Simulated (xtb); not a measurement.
**Frequency calculation of C3H4ClF (part 1 of 2)**

The run: frequency calculation of C3H4ClF, SMILES CC(Cl)=CF. Method and program: GFN2-xTB (xtb 6.7.1 later snapshot).

The geometry was optimised with GFN2-xTB.

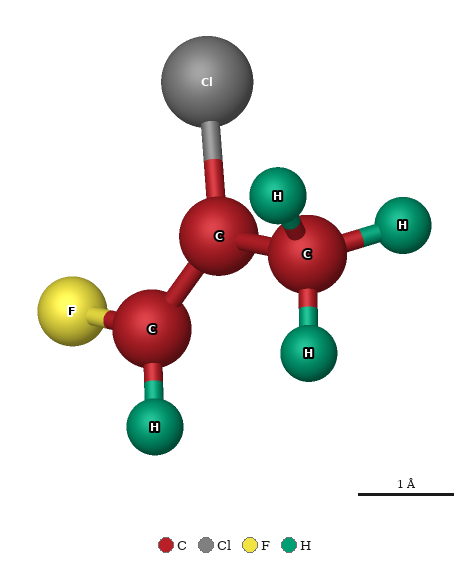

**Figure 1.** The structure as given in the input (ball-and-stick view, seen at a tilt).

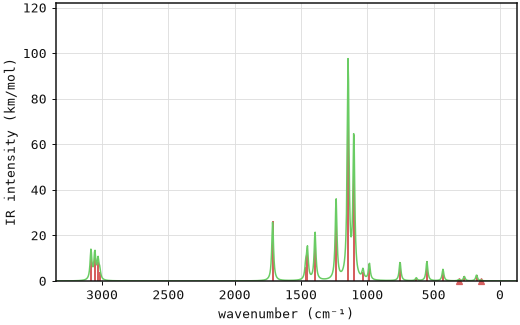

**Figure 2.** Harmonic infrared spectrum, unscaled: sticks (degenerate modes added up, dark ones marked on the axis) with a Lorentzian envelope of 16 cm⁻¹ full width, scaled to the tallest stick. 21 modes from 140 to 3083 cm⁻¹, none imaginary. The strongest line is at 1145 cm⁻¹ (98 km/mol).

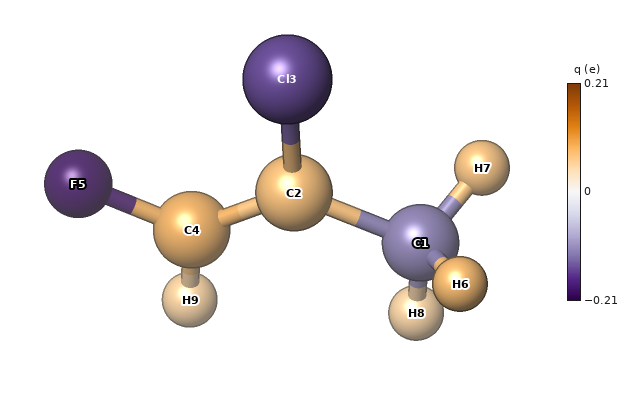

**Figure 3.** Mulliken charges, as the colour of each atom (ball-and-stick view, seen at a tilt; atoms are numbered from 1 in the order of the input). By element: C −0.13 to +0.10, Cl −0.15, F −0.20 and H +0.06 to +0.08 e.

The input that produced these results follows, with the program's output.

**Input file (start.xyz)**
```
9
start
C     -0.26572    -1.06163    -0.41156
C      0.35824     0.11078     0.26384
Cl     1.83980    -0.21680     1.09937
C     -0.15493     1.33200     0.24771
F      0.41672     2.37907     0.85950
H     -0.48385    -1.83910     0.31840
H      0.42186    -1.47773    -1.14572
H     -1.18581    -0.76811    -0.90829
H     -1.07251     1.59912    -0.25424
```

**File .CHRG**
```
0
```

**File .UHF**
```
0
```

**File detailed.inp**
```
$hess
   step=0.01
$end
```

Run as:
```bash
xtb start.xyz --gfn 2 --hess -I detailed.inp > xtb.out
```

**What the program printed**
```
* xtb version 6.7.1
   ID    Z sym.   atoms
    1    6 C      1, 2, 4
    2   17 Cl     3
    3    9 F      5
    4    1 H      6-9

           -------------------------------------------------
          |                Calculation Setup                |
           -------------------------------------------------

          program call               : xtb start.xyz --gfn 2 --hess -I detailed.inp
          coordinate file            : start.xyz
          omp threads                :                     1

           -------------------------------------------------
          |                 G F N 2 - x T B                 |
           -------------------------------------------------

      * Hamiltonian:
        H0-scaling (s, p, d)           1.850000    2.230000    2.230000
        zeta-weighting                 0.500000
      * Dispersion:
        s8                             2.700000
        a1                             0.520000
        a2                             5.000000
        s9                             5.000000
      * Repulsion:
        kExp                           1.500000    1.000000
        rExp                           1.000000
      * Coulomb:
        alpha                          2.000000
        third order                    shell-resolved
        anisotropic                    true
        a3                             3.000000
        a5                             4.000000
        cn-shift                       1.200000
        cn-exp                         4.000000
        max-rad                        5.000000

          ...................................................
          :                      SETUP                      :
          :.................................................:
          :  # basis functions                  30          :
          :  # atomic orbitals                  29          :
          :  # shells                           15          :
          :  # electrons                        30          :
          :  max. iterations                   250          :
          :  Hamiltonian                  GFN2-xTB          :
          :  restarted?                      false          :
          :  GBSA solvation                  false          :
          :  PC potential                    false          :
          :  electronic temp.          300.0000000     K    :
          :  accuracy                    1.0000000          :
          :  -> integral cutoff          0.2500000E+02      :
          :  -> integral neglect         0.1000000E-07      :
          :  -> SCF convergence          0.1000000E-05 Eh   :
          :  -> wf. convergence          0.1000000E-03 e    :
          :  Broyden damping             0.4000000          :
          :  net charge                          0          :
          :  unpaired electrons                  0          :
          ...................................................

 iter      E             dE          RMSdq      gap      omega  full diag
   1    -17.8502518 -0.178503E+02  0.422E+00    5.02       0.0  T
   2    -17.8712517 -0.209999E-01  0.224E+00    4.56       1.0  T
   3    -17.8718329 -0.581168E-03  0.906E-01    4.66       1.0  T
   4    -17.8719836 -0.150713E-03  0.162E-01    4.63       1.0  T
   5    -17.8720398 -0.561866E-04  0.106E-01    4.63       1.0  T
   6    -17.8720774 -0.376212E-04  0.682E-02    4.63       1.0  T
   7    -17.8720883 -0.108793E-04  0.458E-02    4.63       1.0  T
   8    -17.8720955 -0.718815E-05  0.270E-02    4.63       1.2  T
   9    -17.8720984 -0.289612E-05  0.717E-03    4.63       4.6  T
  10    -17.8720986 -0.206699E-06  0.294E-03    4.63      11.3  T
  11    -17.8720986 -0.174399E-07  0.147E-03    4.63      22.6  T
  12    -17.8720986 -0.631304E-08  0.606E-04    4.63      55.0  T
  13    -17.8720986 -0.911271E-09  0.142E-04    4.63     233.9  T

   *** convergence criteria satisfied after 13 iterations ***

         #    Occupation            Energy/Eh            Energy/eV
      -------------------------------------------------------------
         1        2.0000           -1.0603535             -28.8537
       ...           ...                  ...                  ...
         9        2.0000           -0.5130606             -13.9611
        10        2.0000           -0.5049234             -13.7397
        11        2.0000           -0.4924407             -13.4000
        12        2.0000           -0.4712393             -12.8231
        13        2.0000           -0.4574682             -12.4483
        14        2.0000           -0.4248612             -11.5611
        15        2.0000           -0.4039645             -10.9924 (HOMO)
        16                         -0.2336930              -6.3591 (LUMO)
        17                         -0.1486375              -4.0446
        18                          0.0026221               0.0714
        19                          0.0140490               0.3823
        20                          0.0143620               0.3908
       ...                                ...                  ...
        29                          0.5948968              16.1880
      -------------------------------------------------------------
                  HL-Gap            0.1702714 Eh            4.6333 eV
             Fermi-level           -0.3188287 Eh           -8.6758 eV

 SCC (total)                   0 d,  0 h,  0 min,  0.007 sec
 SCC setup                      ...        0 min,  0.000 sec (  1.533%)
 Dispersion                     ...        0 min,  0.000 sec (  0.756%)
 classical contributions        ...        0 min,  0.000 sec (  0.132%)
 integral evaluation            ...        0 min,  0.001 sec ( 12.257%)
 iterations                     ...        0 min,  0.004 sec ( 58.895%)
 molecular gradient             ...        0 min,  0.002 sec ( 25.002%)
 printout                       ...        0 min,  0.000 sec (  1.226%)

         :::::::::::::::::::::::::::::::::::::::::::::::::::::
         ::                     SUMMARY                     ::
         :::::::::::::::::::::::::::::::::::::::::::::::::::::
         :: total energy             -17.717632730126 Eh    ::
         :: gradient norm              0.000168306518 Eh/a0 ::
         :: HOMO-LUMO gap              4.633320707640 eV    ::
         ::.................................................::
         :: SCC energy               -17.872096045459 Eh    ::
         :: -> isotropic ES            0.015553467387 Eh    ::
         :: -> anisotropic ES         -0.000718838757 Eh    ::
         :: -> anisotropic XC          0.000681751118 Eh    ::
         :: -> dispersion             -0.004822130187 Eh    ::
         :: repulsion energy           0.154463315333 Eh    ::
         :: add. restraining           0.000000000000 Eh    ::
         :: total charge               0.000000000000 e     ::
         :::::::::::::::::::::::::::::::::::::::::::::::::::::

           -------------------------------------------------
          |                Numerical Hessian                |
           -------------------------------------------------
step length          :   0.01000
SCC accuracy         :   0.30000
Hessian scale factor :   1.00000
frozen atoms in %    :   0.00000    0
RMS gradient         :   0.00017
estimated CPU  time      0.00 min

writing file <hessian>, containing the non-mass-weighted Hessian matrix in atomic units (Eₕ/Bohr²).

 projected vibrational frequencies (cm⁻¹)
eigval :       -0.00    -0.00    -0.00     0.00     0.00     0.00
eigval :      140.47   176.63   268.99   310.84   429.94   551.03
eigval :      631.09   753.49   984.76  1032.93  1101.72  1144.88
eigval :     1235.62  1394.27  1451.64  1464.25  1713.89  3017.33
eigval :     3030.63  3054.35  3083.40
           -------------------------------------------------
          |                Property Printout                |
           -------------------------------------------------

    * Orbital Energies and Occupations
```

Timing: the xtb run behind this (9 atoms in its input) took 0.3 s (wall time) on one thread of Arm Neoverse N1. The host was shared with other jobs.
